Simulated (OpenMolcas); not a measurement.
**C2ClF3 (chlorotrifluoroethylene): KT2/ANO-RCC-VDZ (DKH4)**

What is the vertical ionisation energy of C2ClF3 (chlorotrifluoroethylene) at KT2/ANO-RCC-VDZ (DKH4)? 

The results are computed with OpenMolcas 26.06.

## (1) The system as given

The species is C2ClF3 (6 atoms), meant as a singlet with charge 0. SMILES: `FC(F)=C(F)Cl`. The shape is that of a GFN2-xTB optimisation.

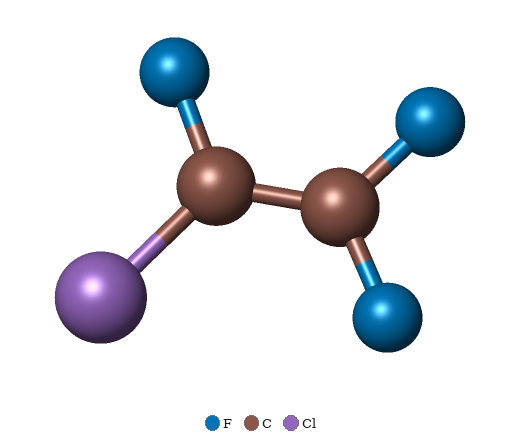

Viewed from a chosen angle; fluorine blue, carbon brown, chlorine purple.

## (2) The energy at KT2/ANO-RCC-VDZ (DKH4)

Input file job.inp:

```
&GATEWAY
Coord
6
bohr
F      1.42390863    -3.15427416     0.24906590
C     -0.14558450    -1.22219927     0.44529506
F     -2.22483126    -1.85108123     1.67713194
C      0.28561321     1.08077217    -0.47241263
F      2.42799571     1.58963762    -1.70001652
Cl    -1.76712069     3.55716377    -0.19904485
Basis
ANO-RCC-VDZ
Group
NoSym
&SEWARD
Relativistic
R04O02
Expert
&SCF
KSDFT
KT2
PrOrbitals
1 1
```

Launch:

```console
$ export MOLCAS_MEM=1860
$ pymolcas job.inp > job.log
```

The program printed:

```text
--- Start Module: gateway ---
[...]
--- Stop Module: gateway /rc=_RC_ALL_IS_WELL_ ---
--- Start Module: seward ---
[...]
 ###    WARNING:  EXPERT option is ON!                                       ###
 ###############################################################################
               SEWARD will generate:
[...]
      Basis functions           58
--- Stop Module: seward /rc=_RC_ALL_IS_WELL_ ---
[...]
--- Start Module: scf ---
[...]
       Convergence after  14 Iterations
[...]
::    Total KS-DFT energy                            -846.3040904142
[...]
      Total spin, S                                     0.0000000000
[...]
      Total electronic charge=   56.000000
      Total            charge=   -0.000000
[...]
      Dipole Moment (debye):
      Origin of the operator (angstrom)=   -0.1333    0.2638   -0.0136
                   X= -4.8005E-01               Y=  4.9269E-01               Z=  9.0291E-02           Total=  6.9379E-01
      Quadrupole Moment (debye*angstrom):
[...]
--- Stop Module: scf /rc=_RC_ALL_IS_WELL_ ---
[...]
```

Run time: 9.9 s. Hardware: 1 thread of Arm Neoverse V1, shared host; peak memory 0.4 GiB.

## (3) The doublet cation, same level

Input file job.input:

```
* C2ClF3 Kohn-Sham DFT

&GATEWAY
  Coord
  6
  bohr
  F      1.42390863    -3.15427416     0.24906590
  C     -0.14558450    -1.22219927     0.44529506
  F     -2.22483126    -1.85108123     1.67713194
  C      0.28561321     1.08077217    -0.47241263
  F      2.42799571     1.58963762    -1.70001652
  Cl    -1.76712069     3.55716377    -0.19904485
  Basis = ANO-RCC-VDZ
  Group = NoSym

&SEWARD
  Relativistic = R04O02
  Expert

&SCF
  UHF
  Charge = 1
  Spin = 2
  KSDFT = KT2
  PrOrbitals = 1 1
```

Launch:

```console
$ export MOLCAS_MEM=1860
$ pymolcas job.input > job.log
```

The program printed:

```text
--- Start Module: gateway ---
[...]
--- Stop Module: gateway /rc=_RC_ALL_IS_WELL_ ---
--- Start Module: seward ---
[...]
 ###    WARNING:  EXPERT option is ON!                                       ###
 ###############################################################################
               SEWARD will generate:
[...]
      Basis functions           58
--- Stop Module: seward /rc=_RC_ALL_IS_WELL_ ---
[...]
--- Start Module: scf ---
[...]
       Convergence after  21 Iterations
[...]
::    Total KS-DFT energy                            -845.9298960509
[...]
      Total spin, S                                     0.5006736000
[...]
      Total electronic charge=   55.000000
      Total            charge=    1.000000
[...]
      Dipole Moment (debye):
      Origin of the operator (angstrom)=   -0.1333    0.2638   -0.0136
                   X= -7.3839E-01               Y=  9.1044E-01               Z=  9.2289E-02           Total=  1.1759E+00
      Center of Charge (angstrom)
[...]
--- Stop Module: scf /rc=_RC_ALL_IS_WELL_ ---
[...]
```

Wall time 15 s (1 thread of Arm Neoverse V1, shared host); peak memory 0.4 GiB.

## (4) Summary of results

At KT2/ANO-RCC-VDZ (DKH4):

| quantity | value |
| --- | --- |
| singlet C2ClF3: total energy | -846.30409 Eh |
| singlet C2ClF3: dipole moment | 0.69 D |
| singlet C2ClF3: HOMO energy | -6.76 eV |
| singlet C2ClF3: LUMO energy | -1.37 eV |
| singlet C2ClF3: HOMO–LUMO gap | 5.39 eV |
| doublet cation: total energy | -845.92990 Eh |
| doublet cation: HOMO energy (highest over α and β) | -14.44 eV |
| doublet cation: LUMO energy (lowest over α and β) | -13.59 eV |
| doublet cation: ⟨S²⟩ | 0.751 |
| vertical ionisation energy (to the doublet cation) | 10.182 eV |

Removing an electron at fixed nuclei costs 10.18 eV (982 kJ/mol). −ε(HOMO) before ionisation, 6.76 eV, is 3.42 eV below this ionisation energy.
